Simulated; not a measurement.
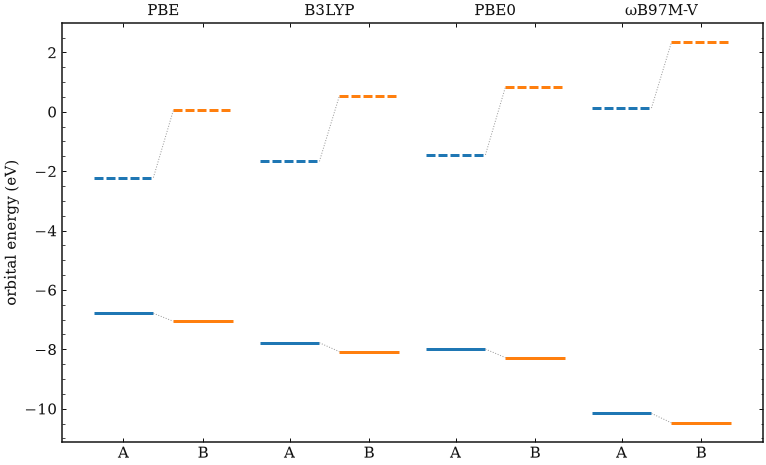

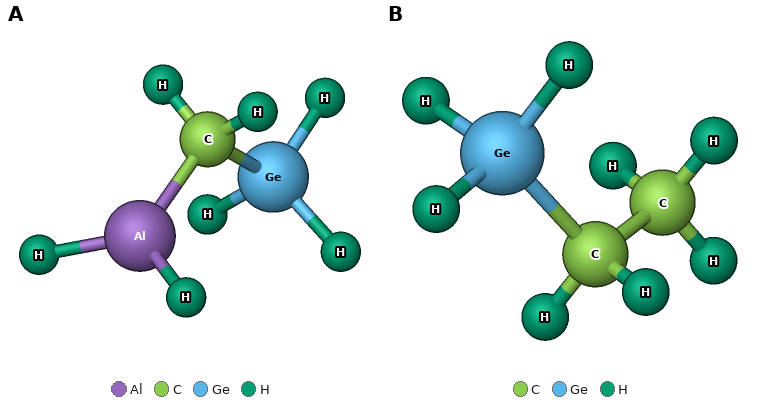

One change: A, CH₇AlGe (SMILES [AlH2][CH2][GeH3]), becomes B, C₂H₈Ge (SMILES C[CH2][GeH3]). AlH₂ on C is replaced by CH₃. HOMO (solid) and LUMO (dashed) computed in def2-TZVPP at PBE0-D4/def2-TZVP geometries, both minima by their frequencies, gas phase. Empty levels above zero depend strongly on the basis.

What does the change do to HOMO and LUMO?

PBE: the HOMO falls by 0.27 eV, the LUMO rises by 2.26 eV, and the separation goes from 4.57 to 7.10 eV. B3LYP: the HOMO falls by 0.30 eV, the LUMO rises by 2.20 eV, and the separation goes from 6.11 to 8.61 eV. PBE0: the HOMO falls by 0.28 eV, the LUMO rises by 2.28 eV, and the separation goes from 6.54 to 9.11 eV. ωB97M-V: the HOMO falls by 0.32 eV, the LUMO rises by 2.21 eV, and the separation goes from 10.28 to 12.81 eV.

Do the functionals agree on the effect?

They agree on the direction for both levels; the HOMO shift lies between −0.32 and −0.27 eV and the LUMO shift between 2.20 and 2.28 eV, while the separations themselves differ by up to 5.7 eV between functionals.
